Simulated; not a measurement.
```xyz
15

Ge   -1.2006   -1.5547   -0.0010
O    -0.4991   -0.9270    2.0414
C     0.6619   -1.0143    1.5541
C     1.9008   -0.7646    2.3664
O     0.7879   -1.3253    0.2980
H     1.6447   -0.6369    3.4328
H     2.3992    0.1527    1.9909
H     2.6156   -1.6001    2.2311
O    -0.7694   -0.7151   -2.0438
C    -1.1484    0.3850   -1.5554
C    -1.2186    1.6484   -2.3653
O    -1.4826    0.4265   -0.2994
H    -1.0383    1.4335   -3.4333
H    -0.4496    2.3570   -1.9942
H    -2.2036    2.1348   -2.2223
```

Geometry: PBE-D4/def2-SVP.

These are results of an electronic-structure code, RKS PBE0-D4/def2-TZVP, not measurements.

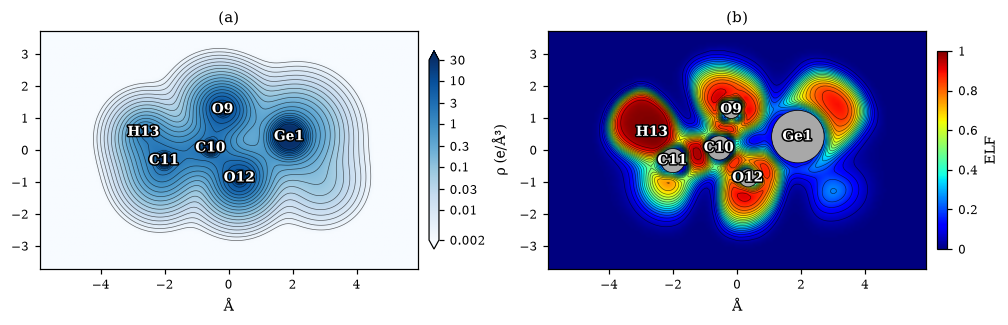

C4H6GeO4 (Ge(OAc)2). (a) total electron density; (b) ELF on the plane of atoms O9, C10 and C11. Grey discs cover the atomic cores in the ELF map.

What does the map show?

- The plane passes through Ge, O, C and H nuclei.
- C–O (1.26 Å): ρ is about 3 e/Å³ halfway; the ELF peaks at about 0.85 between the atoms; a short, strongly polar bond.
- C–C (1.50 Å): the density is about 1.8 e/Å³ at the midpoint; the ELF peaks at about 0.95 between the atoms, as expected for localised, covalent bonding.
- Ge–O (2.02 Å): ρ at the midpoint is about 0.61 e/Å³; the ELF peaks at about 0.85 in the valence shell of O, 0.6 Å from its nucleus, and is about 0.35 at the midpoint.
- C–H (1.10 Å): ρ is about 2 e/Å³ halfway; the ELF climbs to about 1 towards the hydrogen, as it does in any bond to H: a covalent bond by its length.
- Ge–O (2.25 Å): ρ is about 0.38 e/Å³ halfway; the ELF is about 0.30 at the midpoint.
- The ELF also peaks beside O12 and O9, away from the bonds: lone-pair regions.

The PBE0-D4/def2-TZVP single point behind this (15 atoms in its input) took 18 s of wall time on 4 threads of Arm Neoverse V1. Command: `dft run in.yaml --threads 4 --pin off --events-out ev --progress --plain --max-ram 4787MiB`. The host was shared, so the time is rough. The program was a development build.
